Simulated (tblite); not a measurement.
## Run report: C4H8BN, molecular dynamics (part 1 of 2)

System: C4H8BN, SMILES BN1CC=CC1.
Method: GFN2-xTB Langevin dynamics, gas phase (tblite 0.8.0).

It belongs to a series of runs on one base structure; here: H on N replaced by BH2.

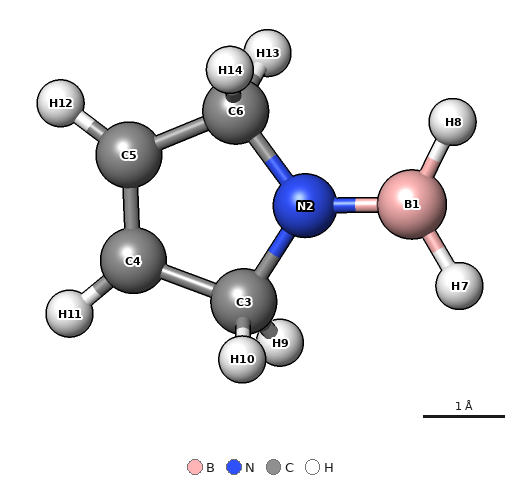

*The starting structure (ball-and-stick view, seen at a tilt; atoms are numbered from 1 in the order of the input).*

Bond lengths as drawn: B–H 1.17 Å, B–N 1.38 Å, C–C 1.32 to 1.50 Å, C–H 1.07 to 1.10 Å and C–N 1.46 Å.

**Input**
```
{"job": {"kind": "md", "xc": "GFN2-xTB", "basis": "xTB", "temperature": 300, "steps": 2000, "every": 50}, "charge": 0, "multiplicity": 1}
B     -2.035910     0.216925    -0.289307
N     -0.680961     0.072815    -0.097950
C     -0.015926    -1.156195     0.321465
C      1.435196    -0.794864     0.381949
C      1.617339     0.469412     0.046910
C      0.312968     1.124540    -0.282965
H     -2.736046    -0.705677    -0.109017
H     -2.454629     1.257709    -0.628684
H     -0.387903    -1.490742     1.298183
H     -0.199312    -1.967060    -0.394878
H      2.183983    -1.511117     0.667799
H      2.546703     1.007254    -0.000643
H      0.112129     1.976409     0.378893
H      0.301692     1.500117    -1.313922
```

The first line tells a small driver script what to run in tblite; the rest is the geometry in Å.

Command:
```bash
OMP_NUM_THREADS=1 python <driver script> task.json out
```

**What the program printed**
```
t/fs     T/K      E/eV
    0.0   232.4   -457.44174
   25.0   154.3   -457.11422
   50.0   204.1   -456.90518
   75.0   231.0   -457.01316
  100.0   329.5   -457.10997
  125.0   239.2   -456.93344
  150.0   323.8   -457.01214
  175.0   353.1   -457.05089
  200.0   296.9   -456.83452
  225.0   339.4   -456.83105
  250.0   303.6   -456.80906
  275.0   420.9   -457.10939
  300.0   297.2   -456.82896
  325.0   282.5   -456.90107
  350.0   358.5   -456.77091
  375.0   338.4   -456.70133
  400.0   360.5   -456.70725
  425.0   494.3   -456.68675
  450.0   533.9   -456.49619
  475.0   349.2   -456.10248
  500.0   391.8   -456.37505
  525.0   687.2   -456.92658
  550.0   490.5   -456.81879
  575.0   401.3   -456.59241
  600.0   418.4   -456.71141
  625.0   341.7   -456.84036
  650.0   299.6   -456.84239
  675.0   405.3   -456.87636
  700.0   350.5   -456.97359
  725.0   221.8   -456.69191
  750.0   505.5   -457.02697
  775.0   313.6   -456.59293
  800.0   523.2   -456.77428
  825.0   399.7   -456.81963
  850.0   484.3   -456.98417
  875.0   356.0   -456.86282
  900.0   442.3   -456.86161
  925.0   458.0   -456.89503
  950.0   438.6   -456.99347
  975.0   209.7   -456.59723
 1000.0   446.9   -456.99883
```

**Trajectory as extended XYZ (Å, eV, eV/Å), 33 of the 41 frames kept, from step=0 to step=40**
```
14
Properties=species:S:1:pos:R:3:forces:R:3 step=0 time_fs=0.0 energy=-457.44174 temperature=232.4
B    -2.0359    0.2169   -0.2893    0.0013  -0.0024  -0.0028
N    -0.6810    0.0728   -0.0980    0.0005  -0.0026  -0.0014
C    -0.0159   -1.1562    0.3215   -0.0005   0.0024   0.0025
C     1.4352   -0.7949    0.3819   -0.0013   0.0027   0.0004
C     1.6173    0.4694    0.0469    0.0009  -0.0047   0.0023
C     0.3130    1.1245   -0.2830   -0.0015  -0.0001   0.0000
H    -2.7360   -0.7057   -0.1090    0.0000   0.0011   0.0014
H    -2.4546    1.2577   -0.6287    0.0014   0.0010   0.0009
H    -0.3879   -1.4907    1.2982   -0.0005  -0.0024   0.0012
H    -0.1993   -1.9671   -0.3949    0.0007  -0.0005  -0.0006
H     2.1840   -1.5111    0.6678    0.0004   0.0021  -0.0026
H     2.5467    1.0073   -0.0006    0.0030  -0.0027   0.0017
H     0.1121    1.9764    0.3789   -0.0009   0.0039   0.0019
H     0.3017    1.5001   -1.3139   -0.0034   0.0022  -0.0048
14
Properties=species:S:1:pos:R:3:forces:R:3 step=1 time_fs=25.0 energy=-457.11422 temperature=154.3
B    -2.0699    0.1957   -0.2919   -0.2792   1.4398   0.2996
N    -0.7129    0.1075   -0.1161    1.4748  -1.0658  -0.0047
C    -0.0217   -1.1576    0.2789    0.8891   0.6826  -0.8925
C     1.4555   -0.7748    0.4737   -1.6431  -0.9509  -0.3498
C     1.6544    0.4405    0.0397   -0.5469   1.0537  -0.2168
C     0.3293    1.1273   -0.2999    0.1338  -0.0629  -0.4774
H    -2.7048   -0.7425   -0.0867   -0.3148  -0.4289  -0.0371
H    -2.6102    1.2884   -0.4457    0.6012  -0.9239  -0.1213
H    -0.4716   -1.6029    1.1174   -0.5825  -0.1936   1.5310
H    -0.1029   -1.9660   -0.4690    0.1368   0.4262  -0.3791
H     2.1951   -1.4707    0.8080    0.0030  -0.2172   0.0212
H     2.6390    0.8624   -0.0664   -0.2453   0.4936   0.0597
H     0.0813    1.9696    0.3487    0.3365   0.1258   0.2120
H     0.3287    1.5436   -1.3339    0.0367  -0.3784   0.3551
14
Properties=species:S:1:pos:R:3:forces:R:3 step=2 time_fs=50.0 energy=-456.90518 temperature=204.1
B    -1.9669    0.2924   -0.2706   -2.1870   0.9322  -1.4414
N    -0.6500    0.0911   -0.0996   -0.7467  -1.5694   0.2668
C    -0.0713   -1.1587    0.3091    1.6162  -0.5479  -1.0840
C     1.4154   -0.8473    0.3586    0.2227   1.6317  -0.0957
C     1.6147    0.4770    0.0572   -0.1176  -3.0949   1.2673
C     0.3054    1.0952   -0.2644    1.2596   1.1140  -0.4989
H    -2.7191   -0.5864   -0.1042   -0.0888  -0.0496   0.1617
H    -2.3833    1.3215   -0.8523    0.5291  -0.9370   0.9237
H    -0.4440   -1.5857    1.2017   -0.3844   0.1963   1.6296
H    -0.2829   -2.0027   -0.3670    0.1111   0.3049  -0.7053
H     2.1660   -1.6095    0.6400   -0.6510   0.7839  -0.2768
H     2.5611    0.9574    0.1830    0.0322   0.2977  -0.3615
H    -0.0061    1.9065    0.3645    0.3935   0.9046   0.6015
H     0.3179    1.4981   -1.2800    0.0109   0.0336  -0.3870
14
Properties=species:S:1:pos:R:3:forces:R:3 step=4 time_fs=100.0 energy=-457.10997 temperature=329.5
B    -1.9863    0.3711   -0.3688   -0.1904   0.2323  -0.5228
N    -0.6504    0.1561   -0.0637   -0.9990  -0.0685  -0.4333
C    -0.1215   -1.1802    0.2710    0.2355   0.5100   0.2232
C     1.3686   -0.9089    0.2962   -1.3232  -2.6054  -0.0092
C     1.6117    0.3270    0.0587    2.1810   2.7880  -0.9070
C     0.4194    1.1690   -0.1177   -1.3190  -0.3298  -0.6041
H    -2.6651   -0.6133   -0.3969    0.0624   0.5714   0.1034
H    -2.4110    1.4733   -0.7293    0.5063  -1.0607   0.4908
H    -0.4531   -1.4649    1.2747   -0.0738   0.0031   0.2001
H    -0.4689   -2.0237   -0.3837    0.4408   0.9591   0.0847
H     2.0332   -1.7214    0.4590    0.4561  -0.2230   0.1047
H     2.5844    0.8180   -0.0508   -0.2648  -0.3981   0.2481
H     0.3299    1.8551    0.7256   -0.1003   0.2810   0.0431
H     0.3244    1.7646   -1.0814    0.3883  -0.6593   0.9784
14
Properties=species:S:1:pos:R:3:forces:R:3 step=5 time_fs=125.0 energy=-456.93344 temperature=239.2
B    -1.9583    0.3819   -0.5137   -0.5205   0.8142   0.2201
N    -0.6718    0.2162   -0.0816    0.2753  -0.7204   0.3446
C    -0.1829   -1.0749    0.2857    0.5003  -1.8010   0.0793
C     1.3246   -0.9687    0.2871   -0.5131  -0.1570   0.4766
C     1.6824    0.2773    0.0435   -0.7929  -0.5631   0.4002
C     0.4568    1.1103    0.0177   -1.2273   1.6018  -1.7276
H    -2.6336   -0.5570   -0.2775   -0.2050   0.2848  -0.4753
H    -2.3295    1.4603   -0.9230    0.1991  -0.8068   0.2588
H    -0.6026   -1.4466    1.2679    0.4051   0.2041  -0.8266
H    -0.3416   -1.8421   -0.5142   -0.6965   0.2961   0.5790
H     1.8489   -1.8912    0.4630    0.4310   0.2822  -0.0958
H     2.6185    0.7365    0.0734    1.1547   0.3016  -0.2303
H     0.4029    1.6940    0.9442   -0.0327   0.3158  -0.0867
H     0.2723    1.7658   -0.8947    1.0225  -0.0524   1.0837
14
Properties=species:S:1:pos:R:3:forces:R:3 step=6 time_fs=150.0 energy=-457.01214 temperature=323.8
B    -1.9538    0.4822   -0.5528    0.7048   0.9856  -0.1185
N    -0.6657    0.2081   -0.1110   -0.0030  -0.9646   0.9348
C    -0.1920   -1.1163    0.3734    0.3923   0.5714  -0.4301
C     1.3126   -1.0672    0.1449    0.0342   2.9195   1.0224
C     1.6619    0.2519    0.1479    0.2416  -1.6088  -0.8816
C     0.4603    1.1489    0.0616   -0.5627  -0.4512  -0.8549
H    -2.7354   -0.3904   -0.7530    0.2921   0.4349   0.1999
H    -2.1172    1.6841   -0.7714   -0.2229  -1.1562   0.0383
H    -0.4826   -1.2093    1.4447    0.3603  -0.2475  -0.4744
H    -0.5977   -1.9186   -0.2146   -0.5976  -0.3456  -0.1071
H     2.0268   -1.8705    0.1438   -0.3779  -0.1372   0.0650
H     2.6853    0.6228   -0.0153   -0.7481  -0.1343   0.2311
H     0.3575    1.8322    0.9132   -0.0801  -0.1798   0.0052
H     0.4208    1.7221   -0.8783    0.5670   0.3138   0.3698
14
Properties=species:S:1:pos:R:3:forces:R:3 step=8 time_fs=200.0 energy=-456.83452 temperature=296.9
B    -1.7939    0.5743   -0.7403   -1.2207  -0.0886   0.7927
N    -0.6657    0.2931   -0.0292    0.5268  -1.1291  -1.0104
C    -0.2678   -1.0761    0.3269   -0.5688   0.7829   2.2555
C     1.2314   -1.0719    0.3299   -1.0934  -1.7421  -1.2786
C     1.6496    0.1144    0.0324    0.1993   1.9703   0.4335
C     0.5107    1.0816    0.1180   -0.0343   0.9605   0.6038
H    -2.5536   -0.3424   -0.6463   -0.1152   0.4890  -0.6181
H    -2.0919    1.6841   -1.0375    0.2447  -0.4511  -0.1207
H    -0.5953   -1.2385    1.4084   -0.0347  -0.2385  -1.0179
H    -0.7563   -1.7479   -0.3491    0.0223  -0.6988  -0.0409
H     1.7234   -2.0038    0.2008    0.4873  -0.3978   0.3341
H     2.6048    0.4953   -0.2106    0.7960   0.0038   0.1352
H     0.3379    1.5886    1.0905    0.9656   0.0479  -0.0013
H     0.6207    1.8467   -0.6291   -0.1748   0.4917  -0.4669
14
Properties=species:S:1:pos:R:3:forces:R:3 step=9 time_fs=225.0 energy=-456.83105 temperature=339.4
B    -1.7599    0.6806   -0.7260    0.3099   0.8161  -1.0087
N    -0.5947    0.2960   -0.0948   -0.9599   0.5733  -0.0481
C    -0.3793   -1.0438    0.3972   -0.7368  -0.0680  -0.9319
C     1.1024   -1.1492    0.3001   -0.3757  -1.9534   0.6357
C     1.6488    0.0205    0.0776    1.9129   0.4749   0.8623
C     0.6275    1.0886    0.1044   -1.1496   1.6625  -1.0044
H    -2.6441    0.0471   -1.1990    0.3569  -0.3779   0.7863
H    -1.7388    1.7806   -1.1296   -0.0976   0.3685   0.1012
H    -0.7068   -1.1388    1.4552   -0.0469  -0.2260  -0.4398
H    -0.9824   -1.7106   -0.3108    0.8621   0.3082   1.2510
H     1.4783   -2.1481    0.5380    0.4995   0.6458  -0.4967
H     2.7364    0.2164    0.0734   -0.8744  -0.0335  -0.1673
H     0.5208    1.6996    1.0561    0.5298  -0.7991  -0.5826
H     0.7520    1.9018   -0.7216   -0.2303  -1.3914   1.0430
14
Properties=species:S:1:pos:R:3:forces:R:3 step=10 time_fs=250.0 energy=-456.80906 temperature=303.6
B    -1.7295    0.8629   -0.8335   -0.2828  -0.8304   1.1844
N    -0.6280    0.3295   -0.1488   -0.2325  -0.8579   0.5192
C    -0.4098   -1.0505    0.5092   -0.3081   1.2146  -3.2496
C     1.1015   -1.2346    0.3601   -1.1473   1.4134   0.8195
C     1.6848   -0.0221    0.2335   -2.2288  -2.2783  -0.2598
C     0.6420    1.0177   -0.0532    0.6212   1.1300  -1.1058
H    -2.7991    0.3332   -0.7402    0.5622  -0.1487  -0.1584
H    -1.7459    1.9186   -1.3310    0.4767   0.0708  -0.0409
H    -0.7374   -0.9944    1.5242   -0.1981  -0.2523   0.6183
H    -0.9786   -1.8126   -0.1124    0.4363   0.7744   0.9638
H     1.3829   -2.2612    0.5217    0.7963   0.3716  -0.0089
H     2.7049    0.1248    0.2062    1.6262   0.5186  -0.1643
H     0.6884    1.8723    0.6633   -0.3132  -0.6073   0.0435
H     0.8154    1.5278   -1.0565    0.1919  -0.5183   0.8390
14
Properties=species:S:1:pos:R:3:forces:R:3 step=11 time_fs=275.0 energy=-457.10939 temperature=420.9
B    -1.6900    0.9060   -0.7724   -0.6911  -0.0526   0.0633
N    -0.5652    0.3184   -0.2730   -0.2757  -0.7638   0.7376
C    -0.4787   -0.9517    0.4696    0.7746   0.4887  -0.5039
C     1.0273   -1.2215    0.5969   -1.3793  -0.1742  -0.5011
C     1.6312   -0.1132    0.2067    1.8992  -1.3308  -0.0612
C     0.7039    0.9652   -0.1802    0.6336  -0.0123   0.1337
H    -2.7443    0.3551   -0.6285    0.4854   0.3125  -0.2876
H    -1.5107    1.9669   -1.2372   -0.3571   0.0119  -0.1260
H    -0.8511   -0.7436    1.4386   -0.5659  -0.0537   1.4099
H    -1.1065   -1.7103    0.0275    0.1202  -0.3363  -0.3127
H     1.3845   -2.1995    0.9323   -0.0193   0.7943  -0.1828
H     2.7195   -0.0199    0.1608   -0.4570   0.2379   0.0582
H     0.8210    1.6855    0.6437   -0.5634   0.4596  -0.1701
H     0.9201    1.4215   -1.1322    0.3960   0.4188  -0.2572
14
Properties=species:S:1:pos:R:3:forces:R:3 step=12 time_fs=300.0 energy=-456.82896 temperature=297.2
B    -1.7353    0.9079   -0.7524    1.4586  -0.4003   0.1749
N    -0.5274    0.3893   -0.2591   -1.0473  -0.3251  -0.1397
C    -0.5659   -0.9330    0.3704    2.7540   1.5397   0.1808
C     0.9099   -1.1292    0.7374   -1.7550  -2.6471   0.8410
C     1.6878   -0.2198    0.2486    2.1320   0.6844  -0.5371
C     0.8534    0.9140   -0.2617   -0.8539  -0.2158   1.2960
H    -2.6942    0.2398   -0.8771    0.1635   0.0850   0.2827
H    -1.6393    1.9898   -1.0954   -0.2977   0.9059  -0.4660
H    -1.2576   -0.9192    1.1516   -0.7922   0.0653   1.8061
H    -0.8972   -1.6945   -0.2589   -0.3354  -1.3171  -1.5263
H     1.1697   -2.0568    1.2600    0.0850   0.4929  -0.2937
H     2.8253   -0.2348    0.2972   -1.7747   0.3137  -0.0809
H     1.0118    1.6804    0.5306   -0.3825   0.2683  -0.6518
H     1.0313    1.2733   -1.2384    0.6455   0.5501  -0.8858
14
Properties=species:S:1:pos:R:3:forces:R:3 step=14 time_fs=350.0 energy=-456.77091 temperature=358.5
B    -1.5949    1.1453   -0.7542    0.2855  -2.3226   1.2432
N    -0.4928    0.3398   -0.3462   -1.4094   2.1809  -0.7105
C    -0.6085   -0.9284    0.2506    0.1700  -0.0006   3.7082
C     0.7754   -1.1654    0.7937    0.0315  -1.2135   1.8534
C     1.6378   -0.1898    0.5523   -0.6963  -0.1707  -0.6361
C     0.9204    0.7629   -0.4016   -0.1374  -2.1880  -0.7935
H    -2.7148    0.7059   -0.5189    0.9809   0.3908  -0.3262
H    -1.3867    2.1435   -1.2284    0.1243   1.0878  -0.5091
H    -1.3619   -1.0114    1.2069    1.1955   0.5263  -1.8395
H    -0.9085   -1.6954   -0.3828   -0.5850  -1.3634  -1.3709
H     0.9136   -1.9935    1.5442    0.0456   0.7835  -1.1343
H     2.6913   -0.2231    0.8211   -0.5266   0.4610  -0.1788
H     0.9806    1.7908   -0.2377    0.3669   1.5205   0.4720
H     1.2734    0.5302   -1.4313    0.1544   0.3079   0.2220
14
Properties=species:S:1:pos:R:3:forces:R:3 step=15 time_fs=375.0 energy=-456.70133 temperature=338.4
B    -1.5382    1.1641   -0.6961   -0.6271  -1.7146  -0.4490
N    -0.4374    0.3207   -0.4492   -2.9119   0.5142   0.2612
C    -0.6141   -0.9527    0.2027    0.3863  -2.0957   1.5761
C     0.7766   -1.1889    0.9491   -1.8177  -0.0393  -1.3474
C     1.5177   -0.1848    0.5526    1.8273   0.6420  -0.2135
C     0.9151    0.7739   -0.4234    0.2616  -0.3877   0.1781
H    -2.7236    0.7850   -0.8394    1.4684   0.1494   0.5193
H    -1.2896    2.2327   -0.9450    0.1979   1.3236  -0.3538
H    -1.4973   -1.0760    0.9719    1.4305   0.8369  -1.2132
H    -0.8244   -1.7774   -0.5241    0.3686   0.4034   0.2354
H     1.0799   -2.0666    1.5269   -0.5420   0.6975  -0.2220
H     2.5304    0.0683    0.8114    0.2753  -0.3912   0.3250
H     0.9834    1.7916   -0.0297    0.0744   0.1507  -0.2199
H     1.4094    0.7437   -1.4454   -0.3917  -0.0892   0.9238
14
Properties=species:S:1:pos:R:3:forces:R:3 step=16 time_fs=400.0 energy=-456.70725 temperature=360.5
B    -1.5297    1.1948   -0.7768   -0.3057  -1.2004   1.5897
N    -0.4727    0.3610   -0.3494   -1.7591   0.8822  -0.7774
C    -0.6202   -0.9919    0.0963    3.2673  -1.3863   0.2560
C     0.7049   -1.1418    0.9368    0.2437   2.1608  -2.4292
C     1.5988   -0.1901    0.5858   -2.8823  -1.7566  -0.2283
C     0.9227    0.7114   -0.3677    0.6263   1.5002  -1.2161
H    -2.6216    0.8831   -0.3028    0.7678   0.1574  -0.8567
H    -1.3761    2.2040   -1.3205    0.2266   0.1989  -0.0886
H    -1.4113   -1.3591    0.6996   -1.1716   0.6265   0.4277
H    -0.5565   -1.7429   -0.7715    0.0301   0.8095   0.6486
H     0.9344   -1.9158    1.5602    0.0835  -1.7549   1.4151
H     2.5542    0.0006    0.9357    1.2931   0.0737   0.5378
H     1.0629    1.7473    0.0125   -0.1896  -0.1919  -0.4754
H     1.3369    0.6906   -1.4409   -0.2303  -0.1192   1.1969
14
Properties=species:S:1:pos:R:3:forces:R:3 step=18 time_fs=450.0 energy=-456.49619 temperature=533.9
B    -1.5895    1.1341   -0.7837    1.5811   0.6638  -0.2930
N    -0.4563    0.4187   -0.3413   -0.7951   0.3984  -1.2548
C    -0.5890   -0.9174    0.1474    2.0148  -2.9523  -0.6084
C     0.7161   -1.2256    0.8390   -0.6224  -0.9695   1.4078
C     1.5187   -0.2397    0.6388    2.2243   2.5247  -0.3649
C     0.9767    0.7771   -0.3764   -0.5022  -0.1391   0.8370
H    -2.6255    0.6462   -0.9294   -0.2654  -0.3491   0.3014
H    -1.4575    2.2793   -1.1459    0.0860  -0.6386   0.2784
H    -1.2945   -0.9736    0.9291   -1.5285  -0.4178   0.1631
H    -0.5067   -1.8959   -0.5650   -1.4362   2.1978   0.4455
H     0.9314   -2.0860    1.5078   -0.5222   0.7270  -0.7477
H     2.4727   -0.1117    1.1317    0.1313   0.0528  -0.4026
H     1.1470    1.8700   -0.2156   -0.2263  -0.8543   0.4456
H     1.4408    0.5834   -1.3492   -0.1392  -0.2439  -0.2074
14
Properties=species:S:1:pos:R:3:forces:R:3 step=19 time_fs=475.0 energy=-456.10248 temperature=349.2
B    -1.4588    1.1671   -0.8270    0.2093  -0.0114   0.5168
N    -0.4369    0.3265   -0.4249   -1.6943  -0.3894  -1.0797
C    -0.6919   -0.9828    0.1749    4.3280  -1.1910  -0.2164
C     0.7044   -1.1624    0.8653   -0.4827   1.2291  -0.7606
C     1.5855   -0.2165    0.5775   -2.0366   0.3638   0.0177
C     0.8935    0.7692   -0.2937    1.7109   1.6746  -0.2939
H    -2.4874    0.9551   -0.4156   -1.4531  -0.7534   0.0218
H    -1.3575    2.2303   -1.2464    0.7018   0.5249  -0.4230
H    -1.3921   -0.8396    0.9619   -1.0676  -0.7354   0.0307
H    -0.6585   -2.0321   -0.5004   -1.0783   2.7521   1.0661
H     0.9376   -1.9389    1.4888    0.1525  -1.9132   1.2053
H     2.5491   -0.0085    0.9263    0.9661  -0.2147   0.3518
H     0.8932    1.8503    0.0200   -0.0514  -0.7802   0.6746
H     1.5231    0.8991   -1.1735   -0.2045  -0.5559  -1.1111
14
Properties=species:S:1:pos:R:3:forces:R:3 step=20 time_fs=500.0 energy=-456.37505 temperature=391.8
B    -1.5043    1.1184   -0.9036    1.2198   0.8129  -0.7666
N    -0.4862    0.3506   -0.4008   -0.2853  -0.2669   0.3086
C    -0.6001   -0.9182    0.2865    0.2218  -1.6828  -1.0440
C     0.7207   -1.1927    0.9781    1.7655   1.2727  -0.3861
C     1.5775   -0.2149    0.5748   -0.2456  -0.4834  -0.2345
C     0.8800    0.7578   -0.3792    0.8530   0.6309   2.0136
H    -2.5272    0.8300   -1.2302   -1.7407  -1.1177   0.2891
H    -1.2371    2.1548   -1.3710    0.5074   0.4403   0.1311
H    -1.3485   -0.8323    1.0904   -0.4032  -0.6781  -0.8611
H    -0.7130   -1.7749   -0.6036   -0.4345   1.4595   2.3471
H     0.9155   -2.0413    1.7032   -0.3640   1.2907  -1.2271
H     2.6683   -0.0134    0.6914   -1.1870  -0.5981   0.4015
H     1.0040    1.8166   -0.0724   -0.3428  -0.1445   0.8528
H     1.3849    0.8720   -1.2963    0.4356  -0.9354  -1.8244
```

Run time: the tblite run behind this (14 atoms in its input) took 27 s of wall time on one thread (processor not recorded).
